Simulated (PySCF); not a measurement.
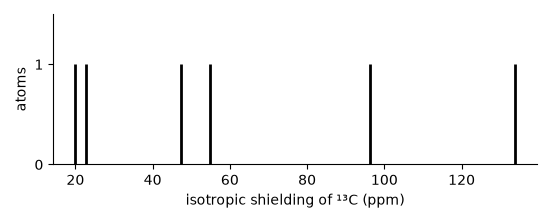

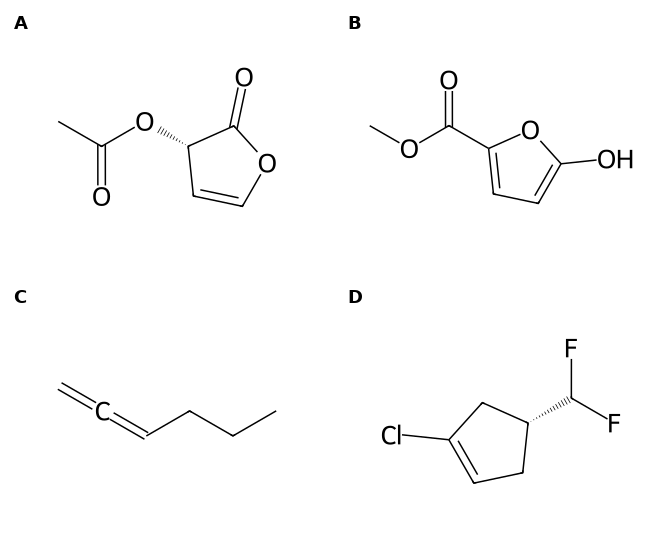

The sticks are computed shieldings of one of the molecules, for one fixed geometry (GFN2-xTB) with near-equal lines merged to their mean. Low shielding means a high chemical shift. Method: GIAO PBE0/pcSseg-1 NMR shielding, non-relativistic, gas phase (PySCF 2.14.0).

> Which molecule gives this pattern?

B, `COC(=O)c1ccc(O)o1`. Its 6 C atoms give lines at 19.9, 22.8, 47.3, 54.9, 96.2, 133.8 ppm.

Cost: 4 timed runs behind this (PBE0/pcSseg-1 NMR shielding; inputs of 16 atoms) took 18 to 38 s of wall time each, on one thread of Arm Neoverse V1 or Arm Neoverse V2. The hosts were shared with other jobs.
